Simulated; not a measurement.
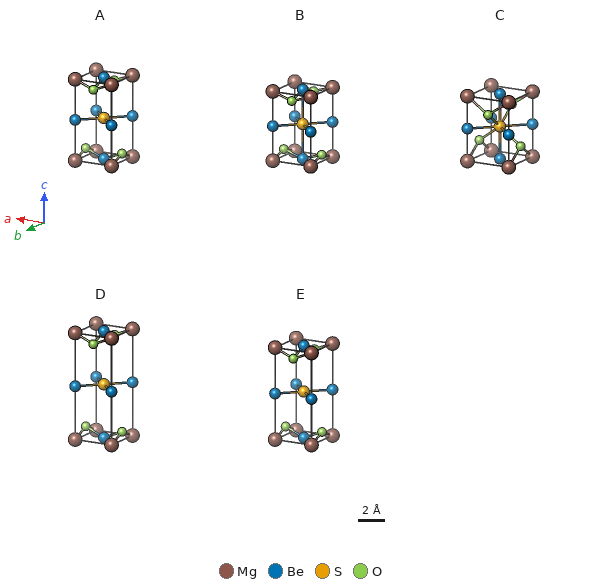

5 geometries from one relaxation of solid MgBe2SO2 (a generated structure, set up in P-4m2) (coarse preliminary run), in shuffled order. The picture is a ball-and-stick view of the cell of the calculation, seen from a free direction.

All numbers below come from an electronic-structure code, DFT PBE, scalar-relativistic, plane waves, PAW. (plane-wave cutoff 420 eV; k-point mesh 4 × 4 × 4; occupations gaussian; smearing width 0.1 eV; no spin polarisation; cell and atoms relaxed; force threshold 0.04 eV/Å; at most 70 steps)

**Put them in the order of the run, from the start to the converged end.**

C, B, A, E, D. They are steps 0, 4, 8, 14, 22, at +1390 meV per atom, +194 meV per atom, +102 meV per atom, +27.0 meV per atom relative to the last. After 18 accepted moves (22 points after the start) the energy has fallen by 1390 meV per atom. The largest force component goes from 5.4 to 0.0065 eV/Å. The pressure goes from −6.18 to 0.14 GPa. At 4 points the geometry stayed and the basis and grid were re-selected for the new cell (energy shift of 37.7 meV per atom at most each time). The largest moves relative to the cell, 1.43 Å, are those of O atoms. Be and S and Mg stay in place. The drawn cell changes as follows: a = b 3.804 → 3.351 Å (−11.9 %), c 5.370 → 8.813 Å (+64.1 %); the volume changes by +27.4 %. Some distances before and after: Be–S 2.685 → 4.407 Å, O–S 2.354 → 4.068 Å, Mg–O 2.303 → 1.816 Å, Be–O 2.303 → 1.816 Å. New near contacts form: Be–O (2.30 → 1.82 Å). Among the angles between lasting bonds that change: O–Mg–O 111.4° → 134.7°, Mg–O–Mg 111.4° → 134.7°, O–Mg–O 108.5° → 98.5°. The space group stays P-4m2 (No. 115).

Run time: the PBE cell relaxation behind this (6 atoms in its input) took 48 s of wall time on one thread of Intel Xeon 6975P-C (Granite Rapids), with a peak memory of 0.39 GiB. Launch command: `dft run input.yaml --threads 1 --pin off --max-ram 2560MiB --backend cpu --events-out ev --progress --plain --runs-dir out`. The host was shared with other jobs. The program was a development build.
